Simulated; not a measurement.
**Lu⁴⁷⁺ in [Ar] 3d5.5 4s0.5: an all-electron calculation**

Wanted: eigenvalues, radial structure and energy terms of the lutetium ion Lu47+.

The numbers are computed with a radial shooting solver on a logarithmic mesh, Libxc functionals (Dirac Kohn-Sham, LDA (Slater exchange, Perdew-Zunger correlation), spin-unpolarised, spherical densities, point nucleus; open shells fill j = l - 1/2 first), except any that are marked as measured or tabulated.

## 1. Starting point

```
element       : lutetium (Z = 71)
charge        : +47
electrons     : 24
configuration : [Ar] 3d5.5 4s0.5
```

In the logs a row gives level, spin channel, occupation and eigenvalue; Etot, Ekin, Encl (electron-nucleus), Eh (Hartree) and Exc are energies, all in hartree; err is the last residual, it the number of iterations.

## 2. The run

Input:

```text
Z 71
configuration [Ar] 3d5.5 4s0.5 4p0 5s0 4d0 4f0
relativity Dirac
functional lda,pz
spin unpolarised
j_filling energy
nucleus point
c 137.035999084
```

The run is started by

```console
$ python run_ks.py task.json out
```

This one command runs every case of the session in turn.

Log:

```text
1s1/2   1   2.0000       -2420.77973860
2s1/2   1   2.0000        -493.90286514
2p1/2   1   2.0000        -476.72356144
2p3/2   1   4.0000        -435.33125613
3s1/2   1   2.0000        -178.96568462
3p1/2   1   2.0000        -171.90096647
3p3/2   1   4.0000        -162.08317054
3d3/2   1   4.0000        -150.98860311
3d5/2   1   1.5000        -148.75193494
4s1/2   1   0.5000         -90.44479484
4p1/2   1   0.0000         -87.40794449
4p3/2   1   0.0000         -83.88546903
5s1/2   1   0.0000         -54.54232012
4d3/2   1   0.0000         -79.29602781
4d5/2   1   0.0000         -78.48468030
4f5/2   1   0.0000         -73.77542126
4f7/2   1   0.0000         -73.50607645
Etot -12750.832562753498
Ekin 14399.145699080515
Encl -29025.666831684834
Eh 2067.450658670363
Exc -191.76208881954096
err 8.847554566983835e-09
it 13
```

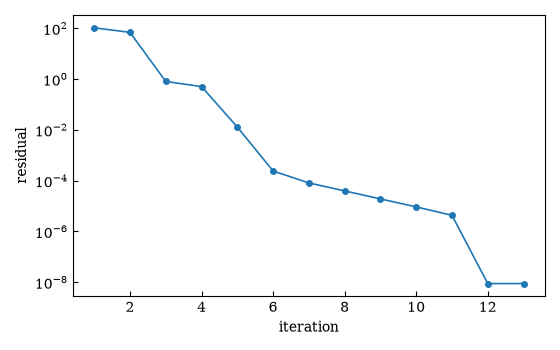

Residual of the self-consistent cycle.

## 3. Shells

Radial moments (bohr):

| level | occupation | energy (eV) | <r> | outermost maximum (interpolated) | 90 % within | nodes |
| --- | --- | --- | --- | --- | --- | --- |
| 1s1/2 | 2 | -65873 | 0.01933 | 0.0121 | 0.0351 | 0 |
| 2s1/2 | 2 | -13439.8 | 0.08091 | 0.0694 | 0.126 | 1 |
| 2p1/2 | 2 | -12972.3 | 0.06710 | 0.0518 | 0.111 | 0 |
| 2p3/2 | 4 | -11846.0 | 0.07460 | 0.0583 | 0.121 | 0 |
| 3s1/2 | 2 | -4869.9 | 0.2035 | 0.191 | 0.298 | 2 |
| 3p1/2 | 2 | -4677.7 | 0.1925 | 0.179 | 0.288 | 1 |
| 3p3/2 | 4 | -4410.5 | 0.2048 | 0.191 | 0.304 | 1 |
| 3d3/2 | 4 | -4108.6 | 0.1775 | 0.148 | 0.273 | 0 |
| 3d5/2 | 1.5 | -4047.7 | 0.1813 | 0.152 | 0.278 | 0 |
| 4s1/2 | 0.5 | -2461.1 | 0.3945 | 0.394 | 0.557 | 3 |
| 4p1/2 | 0 | -2378.5 | 0.3881 | 0.387 | 0.554 | 2 |
| 4p3/2 | 0 | -2282.6 | 0.4050 | 0.406 | 0.577 | 2 |
| 4d3/2 | 0 | -2157.8 | 0.3861 | 0.382 | 0.561 | 1 |
| 4d5/2 | 0 | -2135.7 | 0.3909 | 0.388 | 0.567 | 1 |
| 4f5/2 | 0 | -2007.5 | 0.3502 | 0.309 | 0.512 | 0 |
| 4f7/2 | 0 | -2000.2 | 0.3523 | 0.311 | 0.515 | 0 |
| 5s1/2 | 0 | -1484.2 | 0.6491 | 0.679 | 0.899 | 4 |

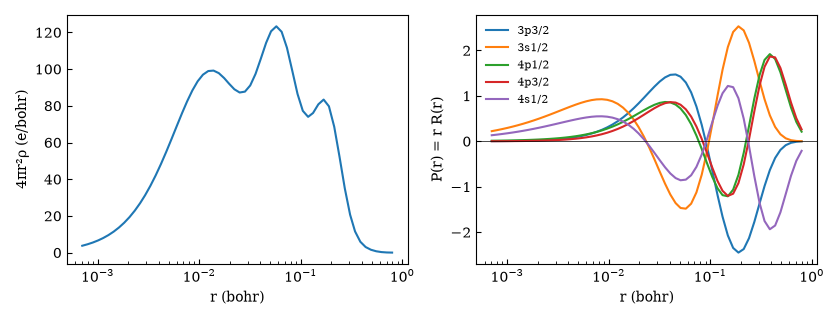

Radial density (left) and radial functions of outer levels (right).

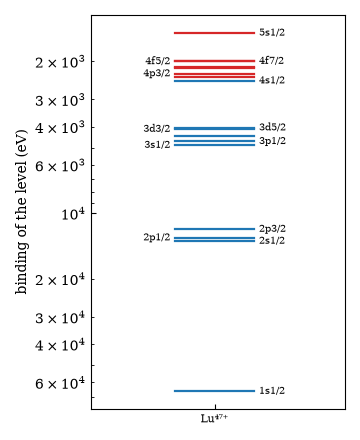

Level scheme on a logarithmic scale; filled levels blue, empty ones red.

Radial Coulomb (F) and exchange (G) integrals, eV:

```csv
integral,shells,value
F0,"4s1/2, 4s1/2",61.743
F0,"4s1/2, 3d5/2",77.312
G2,"4s1/2, 3d5/2",7.411
F0,"4s1/2, 3d3/2",77.625
G2,"4s1/2, 3d3/2",7.346
F0,"4s1/2, 3p3/2",75.637
G1,"4s1/2, 3p3/2",7.908
F0,"4s1/2, 4p1/2",62.245
G1,"4s1/2, 4p1/2",41.177
F0,"3d5/2, 3d5/2",135.78
```

X-ray form factor f at sin θ/λ (1/Å): 0.05: 23.99, 0.15: 23.88, 0.25: 23.67, 0.4: 23.17, 0.6: 22.21, 1: 19.54, 1.5: 15.67.

## 4. Summary of results

```
                        quantity                    value
                    total energy      -12750.8326 hartree
exchange-correlation share of it                   1.50 %
                            −T/E                   1.1293
          highest occupied level        4s1/2, -2461.1 eV
    most extended occupied level  4s1/2, <r> = 0.394 bohr
 radius at density 0.001 e/bohr³               0.847 bohr
    maxima of the radial density                        3
```

What this shows: The radial density shows 3 maxima for 4 occupied principal shells; where shells overlap, one shows as a shoulder or not at all. −T/E is 1.129: with relativity the kinetic term as defined here no longer equals −E. This is not the tabulated ground configuration, so its levels and sizes aren't those of the ground state, and no measured value stands beside it.

The run behind this took 0.13 s of wall time on one thread (processor not recorded).
